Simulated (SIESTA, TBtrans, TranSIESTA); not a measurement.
# Transport through 11 atomic layers of ZnS(001), S-terminated, between Pd(100) leads (relaxed at zero bias, lead layers held), part 3 of 4

Which level of theory is enough for the transmission of 11 atomic layers of ZnS(001), S-terminated, between Pd(100) leads (relaxed at zero bias, lead layers held)? The current runs along the third cell vector; the first and last atoms are layers of the leads.

SIESTA 5.4.2, TranSIESTA 5.4.2 and TBtrans 5.4.2; PBE, numerical atomic orbitals (DZP), PseudoDojo norm-conserving files converted to PSML; other levels are named step by step (the session's first sound run).

So far. Step 4 (Self-consistent junction, 0 V): The cycle met its tolerances with 317 electrons missing, so this case is not a sound solution and its transmission is not used. The charge balance is the check that shows it. Step 5 (The junction at zero bias, case periodic cell): Counted from each run's Fermi level, the end layer's on-site energies lie 0.0059 eV from those of the bulk electrode, a small step on average.

In doubt: a PseudoDojo file used here is known to give poor structures and forces (steps 6, 7, 8), which bears on pressures, cells, forces and phonons.

### 6. T(E) at 0 V

This step: PBE, numerical atomic orbitals (DZP), PseudoDojo norm-conserving files converted to PSML; Hamiltonian of the periodic cell between leads' self-energies (TBtrans 5.4.2).

T(E) comes from the Green function of the saved Hamiltonian with both leads attached, energy by energy.

Input file TBT.fdf:

```
TS.Voltage 0 eV
TBT.HS DEV.TSHS
%block TBT.k
  14 0 0 0.0
  0 14 0 0.0
  0 0 1 0.0
%endblock TBT.k
%block TBT.Contour.line
  from -0.62 eV to 0.62 eV
  delta 0.04 eV
  method mid-rule
%endblock TBT.Contour.line
TBT.T.Bulk true
TBT.DOS.Gf true
TBT.T.Eig 0
TBT.Elecs.Eta 0.0001 eV
%include DEV.fdf
```

Started as:

```
$ OMP_NUM_THREADS=1 mpirun -n 4 tbtrans TBT.fdf > periodic.tbt0.out
```

Log:

```text
[set-up: chosen lines alone; mixer, timer, moment and ruler lines and repeats of a warning are left out throughout]
                           *  WELCOME TO TBtrans  *
reinit: Reading from file TBT.fdf
reinit: System Label: DEV
tbt: Number of transport k-points = 100
tbt: Electronic temperature (reference)             =  300.0000 K
tbt: No applied bias
tbt:           >> Electrodes <<
tbt: >> Left
tbt:   Chemical shift                               =    0.000000 eV
tbt:   Electronic temperature                       =  300.000000 K
tbt:   Electrode self-energy imaginary Eta          =  0.1000E-03 eV
tbt: >> Right
tbt:   Chemical shift                               =    0.000000 eV
tbt:   Electronic temperature                       =  300.000000 K
tbt:   Electrode self-energy imaginary Eta          =  0.1000E-03 eV
ts:              >> TBtrans contour <<
 Left principal cell is perfect!
 Right principal cell is perfect!
Region (21): [A]-device
  [ 9 -- 29 ]
  [ 1 -- 8 ]
  [ 9 -- 14 ]
  [ 30 -- 37 ]
  [ 23 -- 29 ]
Region (5): [TRI] device region
tbt: [memory] sum of electrode and sparse: 13.650 MB
tbt: Estimated file size of DEV.TBT.nc: 7.933 MB
[...]
Currents (ensure entire Fermi function window):
Left -> Right, V [V] / I [A]:  0.00000     V /  0.00000     A
Left -> Right, V [V] / P [W]:  0.00000     V /  0.00000     W
```

Wall time 4.2 min (4 MPI ranks of Arm Neoverse V2, shared host); peak memory 0.23 GiB.

This step gave:

| Item | Value |
| --- | --- |
| transmission at the Fermi level | 0.003305 |
| open channels of the lead | 3.163 |
| conductance | 0.003126 G₀ |
| conductance per area | 1.56e12 S/m² |

One spin. The transmission by energy, zero at the Fermi level:

```
energy (eV)  transmission
     -0.600       0.00105
     -0.520       0.00110
     -0.440       0.00118
     -0.400       0.00130
     -0.320       0.00147
     -0.240       0.00161
     -0.160       0.00213
     -0.120       0.00222
     -0.040       0.00314
      0.000       0.00330
      0.040       0.00330
      0.120       0.00342
      0.160       0.00366
      0.240       0.00122
      0.320       0.00918
      0.400       0.00231
      0.440       0.00211
      0.520       0.00225
      0.600       0.00269
```

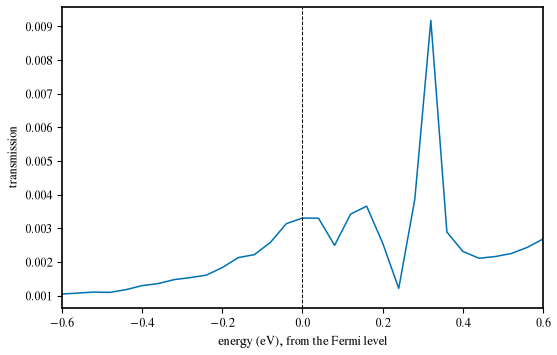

Transmission, plotted against energy.

At the mean Fermi level; k in fractions of b1, b2. Transmission by k, the first 40 of 100 rows:

```
      k1       k2    weight         t
 -0.4286        0    0.0102   2.30e-4
 -0.3571        0    0.0102   1.79e-4
 -0.2857        0    0.0102   3.12e-4
 -0.2143        0    0.0102  0.001021
 -0.1429        0    0.0102   0.01746
-0.07143        0    0.0102    0.0572
       0        0  0.005102   0.05531
     0.5        0  0.005102   2.48e-4
 -0.4286  0.07143    0.0102   2.85e-4
 -0.3571  0.07143    0.0102   2.41e-4
 -0.2857  0.07143    0.0102   8.41e-4
 -0.2143  0.07143    0.0102  0.001801
 -0.1429  0.07143    0.0102   0.01656
-0.07143  0.07143    0.0102   0.02912
       0  0.07143    0.0102   0.05479
 0.07143  0.07143    0.0102   0.02912
  0.1429  0.07143    0.0102   0.01656
  0.2143  0.07143    0.0102  0.001801
  0.2857  0.07143    0.0102   8.41e-4
  0.3571  0.07143    0.0102   2.41e-4
  0.4286  0.07143    0.0102   2.85e-4
     0.5  0.07143    0.0102   3.72e-4
 -0.4286   0.1429    0.0102   1.87e-5
 -0.3571   0.1429    0.0102   1.60e-5
 -0.2857   0.1429    0.0102   1.92e-4
 -0.2143   0.1429    0.0102   3.80e-4
 -0.1429   0.1429    0.0102   3.77e-4
-0.07143   0.1429    0.0102  0.008791
       0   0.1429    0.0102   0.03193
 0.07143   0.1429    0.0102  0.008791
  0.1429   0.1429    0.0102   3.77e-4
  0.2143   0.1429    0.0102   3.80e-4
  0.2857   0.1429    0.0102   1.92e-4
  0.3571   0.1429    0.0102   1.60e-5
  0.4286   0.1429    0.0102   1.87e-5
     0.5   0.1429    0.0102   4.19e-5
 -0.4286   0.2143    0.0102   2.86e-6
 -0.3571   0.2143    0.0102   1.46e-5
 -0.2857   0.2143    0.0102   9.02e-5
 -0.2143   0.2143    0.0102   2.49e-4
```

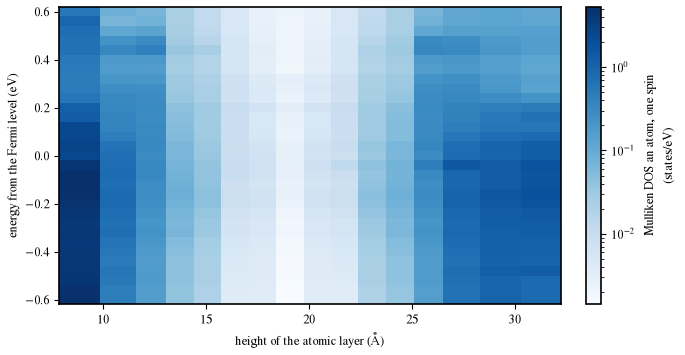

Mulliken DOS an atom, one spin over height of the atomic layer and energy from the Fermi level.

One spin. Table of open channels of the lead by energy, zero at the Fermi level:

```
energy (eV)  open channels of the lead
     -0.600                       4.65
     -0.520                       4.45
     -0.440                       4.55
     -0.400                       4.77
     -0.320                       4.73
     -0.240                       4.61
     -0.160                       4.95
     -0.120                       4.61
     -0.040                       3.65
      0.000                       3.16
      0.040                       2.69
      0.120                       1.98
      0.160                       1.98
      0.240                       1.47
      0.320                       1.19
      0.400                       1.23
      0.440                       1.31
      0.520                       1.31
      0.600                       1.29
```

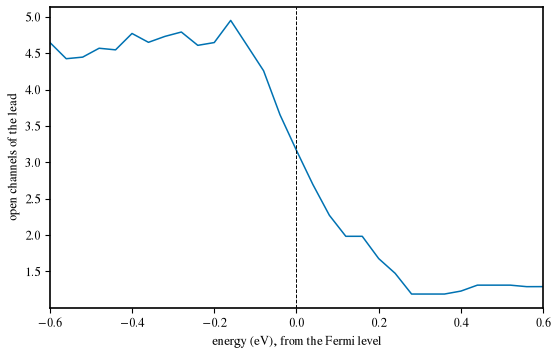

Open channels of the lead, plotted against energy.

One spin; device region. Density of states, device against energy, zero at the Fermi level; read off at these points:

```
energy (eV)  density of states, device (states/eV)
     -0.600                                   17.1
     -0.480                                   16.3
     -0.320                                   17.0
     -0.200                                   20.2
     -0.160                                   22.8
     -0.080                                   20.7
      0.000                                   13.3
      0.080                                   11.1
      0.200                                   6.41
      0.320                                   3.11
      0.480                                   3.76
      0.600                                   2.17
```

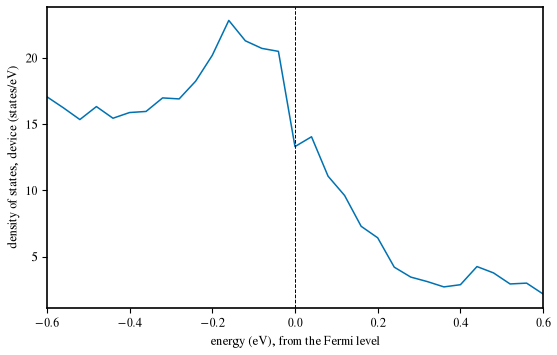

Density of states, device, plotted against energy.

The conductance is 0.00313 G0. The layers next to the electrodes carry up to 6.0 times the density of states of their neighbours, as a mean over the energy window, which a clean join to the bulk electrodes would not give, so these densities of states aren't the junction's own. In two junctions of this kind that were run again with their own Hamiltonian in the electrode layers, the excess vanished and the conductance moved by 4 and 5 % (one of them with a smaller broadening too); single k-points can move more. By hand: With G0 = 2e²/h = 77.48 µS, G = 0.00313 × 77.48 µS = 0.242 µS, a resistance of 4.13 MΩ a cell. Per area that is a resistance of 0.641 Ω µm². The largest transmission lies at k = (-0.07, 0.00), 0.057.

### 7. The junction at zero bias, case basis SZP, periodic cell

This step: PBE, numerical atomic orbitals (SZP), PseudoDojo norm-conserving files converted to PSML; periodic run of the junction (SIESTA 5.4.2).

Changed here: basis SZP, periodic cell. A smaller basis is cheaper as a rule and a larger one more complete; the conductance shows what that is worth. The electrode was run again at this level first.

Input file DEV.fdf:

```
SystemLabel DEV
NumberOfAtoms 37
NumberOfSpecies 3
%block ChemicalSpeciesLabel
  1 46 Pd
  2 16 S
  3 30 Zn
%endblock ChemicalSpeciesLabel
LatticeConstant 1.0 Ang
%block LatticeVectors
  3.940000 0.000000 0.000000
  0.000000 3.940000 0.000000
  0.000000 0.000000 40.133425
%endblock LatticeVectors
AtomicCoordinatesFormat Ang
%block AtomicCoordinatesAndAtomicSpecies
  0.000000 0.000000 0.985000 1
  1.970000 1.970000 0.985000 1
  1.970000 0.000000 2.955000 1
  0.000000 1.970000 2.955000 1
  0.000000 0.000000 4.925000 1
  1.970000 1.970000 4.925000 1
  1.970000 0.000000 6.895000 1
  0.000000 1.970000 6.895000 1
  0.000000 0.000000 8.896941 1
  1.970000 1.970000 8.836496 1
  1.970000 0.000000 10.802006 1
  -0.000000 1.970000 10.951852 1
  -0.000000 -0.000000 12.381287 2
  1.970000 0.000000 13.760049 3
  1.970000 1.970000 15.085469 2
  0.000000 1.970000 16.419584 3
  -0.000000 0.000000 17.750244 2
  1.970000 0.000000 19.082770 3
  1.970000 1.970000 20.414741 2
  0.000000 1.970000 21.745934 3
  -0.000000 -0.000000 23.078818 2
  1.970000 -0.000000 24.404561 3
  1.970000 1.970000 25.782471 2
  1.970000 -0.000000 27.362887 1
  0.000000 1.970000 27.211932 1
  -0.000000 0.000000 29.329501 1
  1.970000 1.970000 29.268026 1
  1.970000 -0.000000 31.264208 1
  -0.000000 1.970000 31.271044 1
  0.000000 0.000000 33.238425 1
  1.970000 1.970000 33.238425 1
  1.970000 0.000000 35.208425 1
  0.000000 1.970000 35.208425 1
  0.000000 0.000000 37.178425 1
  1.970000 1.970000 37.178425 1
  1.970000 0.000000 39.148425 1
  0.000000 1.970000 39.148425 1
%endblock AtomicCoordinatesAndAtomicSpecies
XC.Functional GGA
XC.Authors PBE
PAO.BasisSize SZP
PAO.EnergyShift 0.01 Ry
PAO.SplitNorm 0.15
Mesh.Cutoff 300 Ry
ElectronicTemperature 300 K
Spin non-polarized
MaxSCFIterations 200
SCF.MustConverge true
SCF.DM.Tolerance 0.0001
SCF.H.Tolerance 0.001 eV
SCF.Mixer.Method Pulay
SCF.Mixer.Weight 0.05
SCF.Mixer.History 10
WriteMullikenPop 1
%block kgrid.MonkhorstPack
  8 0 0 0.0
  0 8 0 0.0
  0 0 2 0.0
%endblock kgrid.MonkhorstPack
%block TS.Elecs
  Left
  Right
%endblock TS.Elecs
%block TS.Elec.Left
  HS ELEC.TSHS
  DM-init bulk
  chemical-potential Left
  semi-inf-direction -A3
  electrode-position 1
  bulk true
  Eta 0.0001 eV
  Out-of-core true
  tbt.Out-of-core false
%endblock TS.Elec.Left
%block TS.Elec.Right
  HS ELEC.TSHS
  DM-init bulk
  chemical-potential Right
  semi-inf-direction +A3
  electrode-position end -1
  bulk true
  Eta 0.0001 eV
  Out-of-core true
  tbt.Out-of-core false
%endblock TS.Elec.Right
%block TS.ChemPots
  Left
  Right
%endblock TS.ChemPots
%block TS.ChemPot.Left
  mu V/2
  contour.eq
    begin
      C-Left
      T-Left
    end
%endblock TS.ChemPot.Left
%block TS.Contour.C-Left
  part circle
  from -150.0 eV + V/2 to -10 kT + V/2
  points 40
  method g-legendre
%endblock TS.Contour.C-Left
%block TS.Contour.T-Left
  part tail
  from prev to inf
  points 10
  method g-fermi
%endblock TS.Contour.T-Left
%block TS.ChemPot.Right
  mu -V/2
  contour.eq
    begin
      C-Right
      T-Right
    end
%endblock TS.ChemPot.Right
%block TS.Contour.C-Right
  part circle
  from -150.0 eV - V/2 to -10 kT - V/2
  points 40
  method g-legendre
%endblock TS.Contour.C-Right
%block TS.Contour.T-Right
  part tail
  from prev to inf
  points 10
  method g-fermi
%endblock TS.Contour.T-Right
TS.Elecs.Neglect.Principal true
TS.Contours.Eq.Pole 2.5 eV
%block TS.Contours.nEq
  neq
%endblock TS.Contours.nEq
%block TS.Contour.nEq.neq
  part line
  from -|V|/2 - 5 kT to |V|/2 + 5 kT
  delta 0.02 eV
  method mid-rule
%endblock TS.Contour.nEq.neq
Diag.ParallelOverK true
SaveElectrostaticPotential true
DM.UseSaveDM true
SolutionMethod diagon
TS.HS.Save true
```

Started as:

```
$ OMP_NUM_THREADS=1 mpirun -n 4 siesta DEV.fdf > szp.scf0.out
```

Log:

```text
[...]
initatomlists: Number of atoms, orbitals, and projectors:     37   457   666
siesta: k-grid: Number of k-points = 77
Attempting to read DM from file... Failed...
InitMesh: MESH = 48 x 48 x 432 = 995328
[...]
iscf     Eharris(eV)        E_KS(eV)     FreeEng(eV)     dDmax    Ef(eV) dHmax(eV)
[...]
scf:   49  -126056.963626  -126056.963639  -126057.106765  0.000036 -4.427304  0.001853
   scf:   50  -126056.963629  -126056.963634  -126057.106765  0.000018 -4.427375  0.001697
   scf:   51  -126056.963627  -126056.963630  -126057.106765  0.000019 -4.427427  0.001573
   scf:   52  -126056.963617  -126056.963624  -126057.106765  0.000020 -4.427498  0.000727
[...]
SCF Convergence by DM+H criterion
max |DM_out - DM_in|         :     0.0000200995
max |H_out - H_in|      (eV) :     0.0007267339
SCF cycle converged after 52 iterations
siesta:         Total = -126056.963624
siesta:         Fermi =      -4.427498
Job completed
```

Wall time 7.3 min (4 MPI ranks); peak memory 1.3 GiB.

Counted from each run's Fermi level, the end layer's on-site energies lie 0.011 eV from those of the bulk electrode, a small step on average. The largest force on an atom between the electrode layers is 0.38 eV/Å.

### 8. T(E) at 0 V (run 2)

This step: PBE, numerical atomic orbitals (SZP), PseudoDojo norm-conserving files converted to PSML; Hamiltonian of the periodic cell between leads' self-energies (TBtrans 5.4.2).

TBT.fdf is that of step 6.

Started as:

```
$ OMP_NUM_THREADS=1 mpirun -n 4 tbtrans TBT.fdf > szp.tbt0.out
```

Log:

```text
[set-up: chosen lines alone; mixer, timer, moment and ruler lines and repeats of a warning are left out throughout]
                           *  WELCOME TO TBtrans  *
reinit: Reading from file TBT.fdf
reinit: System Label: DEV
tbt: Number of transport k-points = 100
tbt: Electronic temperature (reference)             =  300.0000 K
tbt: No applied bias
tbt:           >> Electrodes <<
tbt: >> Left
tbt:   Chemical shift                               =    0.000000 eV
tbt:   Electronic temperature                       =  300.000000 K
[...]
tbt:   Electronic temperature                       =  300.000000 K
tbt:   Electrode self-energy imaginary Eta          =  0.1000E-03 eV
ts:              >> TBtrans contour <<
 Left principal cell is perfect!
 Right principal cell is perfect!
Region (21): [A]-device
  [ 9 -- 29 ]
  [ 1 -- 8 ]
  [ 9 -- 14 ]
  [ 30 -- 37 ]
  [ 23 -- 29 ]
Region (5): [TRI] device region
tbt: [memory] sum of electrode and sparse: 8.245 MB
tbt: Estimated file size of DEV.TBT.nc: 5.449 MB
[...]
Currents (ensure entire Fermi function window):
Left -> Right, V [V] / I [A]:  0.00000     V /  0.00000     A
Left -> Right, V [V] / P [W]:  0.00000     V /  0.00000     W
```

Elapsed: 84 s, on 4 MPI ranks; peak memory 0.2 GiB.

One spin. Table of transmission by energy, zero at the Fermi level:

```
energy (eV)  transmission
     -0.600        1.9e-4
     -0.520        1.9e-4
     -0.400        2.0e-4
     -0.320        2.0e-4
     -0.240        2.2e-4
     -0.120        3.3e-4
     -0.040        4.0e-4
      0.000        3.9e-4
      0.040        2.8e-4
      0.120       0.00195
      0.240        9.6e-5
      0.320       0.00202
      0.400        9.3e-5
      0.520        5.3e-5
      0.600        4.0e-5
```

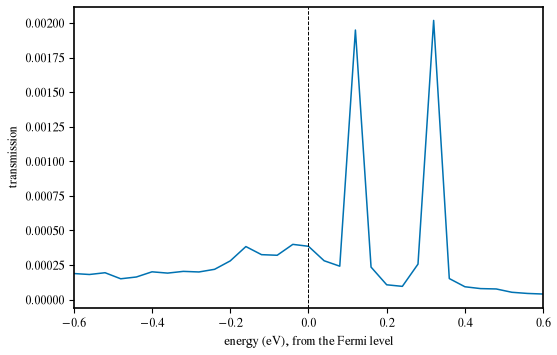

Transmission, plotted against energy.

The conductance is 3.6e-4 G0, 0.12 times that of the case periodic cell. Per area that is a resistance of 5.52 Ω µm².

### 9. The junction at zero bias, case functional LDA, periodic cell

This step: LDA, numerical atomic orbitals (DZP), PseudoDojo norm-conserving files converted to PSML; periodic run of the junction (SIESTA 5.4.2).

Changed here: functional LDA, periodic cell. The functional moves the levels of the channel against the Fermi level. The electrode was run again at this level first.

Changes to DEV.fdf since step 7:

```diff
@@ -54,5 +54,5 @@
 %endblock AtomicCoordinatesAndAtomicSpecies
-XC.Functional GGA
-XC.Authors PBE
-PAO.BasisSize SZP
+XC.Functional LDA
+XC.Authors PW92
+PAO.BasisSize DZP
 PAO.EnergyShift 0.01 Ry
@@ -87,3 +87,3 @@
   Eta 0.0001 eV
-  Out-of-core true
+  Out-of-core false
   tbt.Out-of-core false
@@ -98,3 +98,3 @@
   Eta 0.0001 eV
-  Out-of-core true
+  Out-of-core false
   tbt.Out-of-core false
```

Started as:

```
$ OMP_NUM_THREADS=1 mpirun -n 4 siesta DEV.fdf > lda.scf0.out
```

Log:

```text
[...]
initatomlists: Number of atoms, orbitals, and projectors:     37   667   666
siesta: k-grid: Number of k-points = 77
Attempting to read DM from file... Failed...
InitMesh: MESH = 48 x 48 x 432 = 995328
[...]
iscf     Eharris(eV)        E_KS(eV)     FreeEng(eV)     dDmax    Ef(eV) dHmax(eV)
[...]
scf:   37  -125681.576722  -125681.576713  -125681.714354  0.000061 -4.493717  0.005342
   scf:   38  -125681.576706  -125681.576710  -125681.714354  0.000063 -4.493831  0.002227
   scf:   39  -125681.576701  -125681.576705  -125681.714355  0.000045 -4.493908  0.001813
   scf:   40  -125681.576696  -125681.576701  -125681.714355  0.000040 -4.493976  0.000930
[...]
SCF Convergence by DM+H criterion
max |DM_out - DM_in|         :     0.0000395071
max |H_out - H_in|      (eV) :     0.0009298729
SCF cycle converged after 40 iterations
siesta:         Total = -125681.576701
siesta:         Fermi =      -4.493976
Job completed
```

It took 15 min on 4 MPI ranks; peak memory 1.5 GiB.

Counted from each run's Fermi level, the end layer's on-site energies lie 0.0057 eV from those of the bulk electrode, a small step on average. The largest force on an atom between the electrode layers is 0.41 eV/Å.

### 10. T(E) at 0 V (run 3)

This step: LDA, numerical atomic orbitals (DZP), PseudoDojo norm-conserving files converted to PSML; Hamiltonian of the periodic cell between leads' self-energies (TBtrans 5.4.2).

TBT.fdf is that of step 8.

Started as:

```
$ OMP_NUM_THREADS=1 mpirun -n 4 tbtrans TBT.fdf > lda.tbt0.out
```

Log:

```text
[set-up: chosen lines alone; mixer, timer, moment and ruler lines and repeats of a warning are left out throughout]
                           *  WELCOME TO TBtrans  *
reinit: Reading from file TBT.fdf
reinit: System Label: DEV
tbt: Number of transport k-points = 100
tbt: Electronic temperature (reference)             =  300.0000 K
tbt: No applied bias
tbt:           >> Electrodes <<
tbt: >> Left
tbt:   Chemical shift                               =    0.000000 eV
tbt:   Electronic temperature                       =  300.000000 K
[...]
tbt:   Electronic temperature                       =  300.000000 K
tbt:   Electrode self-energy imaginary Eta          =  0.1000E-03 eV
ts:              >> TBtrans contour <<
 Left principal cell is perfect!
 Right principal cell is perfect!
Region (21): [A]-device
  [ 9 -- 29 ]
  [ 1 -- 8 ]
  [ 9 -- 14 ]
  [ 30 -- 37 ]
  [ 23 -- 29 ]
Region (5): [TRI] device region
tbt: [memory] sum of electrode and sparse: 13.096 MB
tbt: Estimated file size of DEV.TBT.nc: 7.933 MB
[...]
Currents (ensure entire Fermi function window):
Left -> Right, V [V] / I [A]:  0.00000     V /  0.00000     A
Left -> Right, V [V] / P [W]:  0.00000     V /  0.00000     W
```

Elapsed: 4.5 min, on 4 MPI ranks; peak memory 0.23 GiB.

One spin. The transmission by energy, zero at the Fermi level:

```
energy (eV)  transmission
     -0.600       0.00160
     -0.480       0.00175
     -0.320       0.00236
     -0.200       0.00302
     -0.080       0.00425
      0.000       0.00592
      0.080       0.00433
      0.120       0.00679
      0.200       0.00358
      0.280       0.00567
      0.320       0.00286
      0.480       0.00371
      0.600       0.00551
```

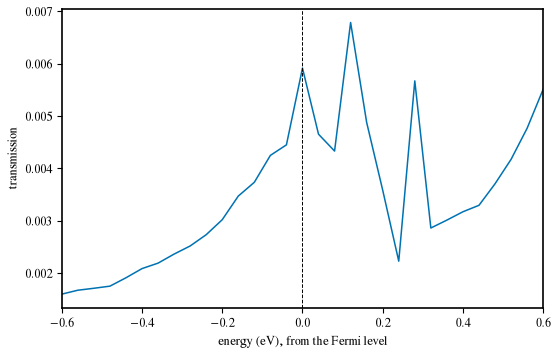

Transmission against energy.

The conductance is 0.00499 G0, 1.6 times that of the case periodic cell. That is a thermal mean; T at the Fermi level itself gives 0.00592 G0, and T(E) is not smooth near it. The layers next to the electrodes carry up to 231 times the density of states of their neighbours, as a mean over the energy window, which a clean join to the bulk electrodes would not give, so these densities of states aren't the junction's own. In two junctions of this kind that were run again with their own Hamiltonian in the electrode layers, the excess vanished and the conductance moved by 4 and 5 % (one of them with a smaller broadening too); single k-points can move more. Per area that is a resistance of 0.401 Ω µm².

(Continued in part 4 of 4.)

[Logs are printed without paths, hosts, clocks, repeated set-up lines and the standing remarks that a program may print on its own settings, such as how far it seeks lower states.]

[Hosts, paths, dates, database ids (printed as entryN), source tags and the programs' standing remarks are cut or masked in the printed files.]

[The hand estimate by Mott's formula is printed only where it lies within 25 % of the full integral.]
